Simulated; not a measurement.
# Vibrational modes of GeBr₂

GeBr₂ in the trigonal space group P3̄m1. Drawn are two of the zone-centre modes. The arrows give direction and relative size of each atom's displacement. Modes computed with PBEsol by linear response (a plane-wave cutoff of 420 eV and 9 × 9 × 4 k-points), at the computed lattice constants.

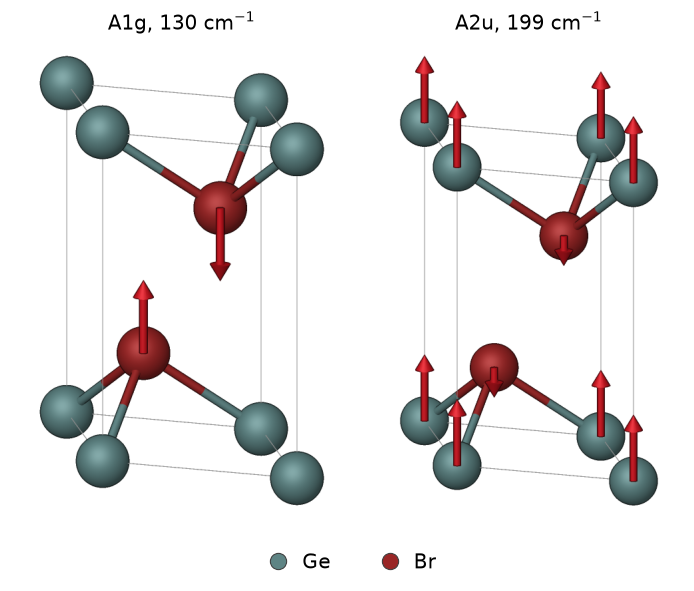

- The A1g mode at 130 cm⁻¹: only Br atoms move. It is seen in Raman scattering.
- The A2u mode at 199 cm⁻¹: Ge has 69 % of the kinetic energy. It absorbs infrared light.
- The electric field that a polar vibration sets up near the zone centre splits off a longitudinal mode at a higher frequency, which isn't drawn here.

Away from the zone centre this structure has imaginary frequencies with PBEsol, so it isn't stable at this level.

This is a hypothetical crystal: its structure was drawn up for calculations, not measured. Its layers are held together partly by dispersion forces, which PBEsol leaves out, so spacings and soft modes between them are uncertain.

Run time: 8.2 min on 4 threads of Arm Neoverse V1, shared host (DFPT phonons and Raman tensors, PBEsol, GeBr2, 3 atoms, k-mesh 9×9×4, cutoff 420 eV).
